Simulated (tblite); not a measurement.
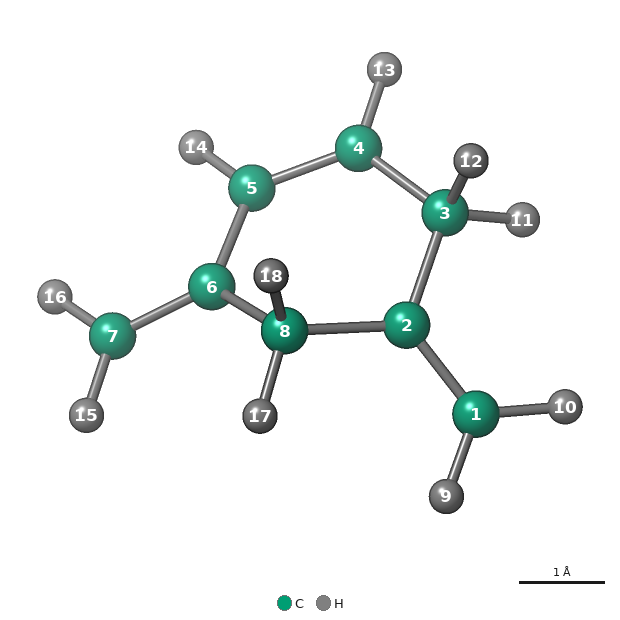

Orthographic view. Distant atoms are faded towards the background colour. The species has charge +1 and is a spin doublet. Computed geometry: GFN2-xTB optimisation. A GFN2-xTB frequency run at this geometry shows a minimum.

Write the connection table.

C1: C2, H9, H10
C2: C1, C3, C8
C3: C2, C4, H11, H12
C4: C3, C5, H13
C5: C4, C6, H14
C6: C5, C7, C8
C7: C6, H15, H16
C8: C2, C6, H17, H18
(terminal hydrogens appear only as neighbours)

The GFN2-xTB harmonic vibrations run behind this (18 atoms in its input) took 0.5 s of wall time on one thread of Arm Neoverse V2, with a peak memory of 0.18 GiB. The host was shared with other jobs, which can slow a run.
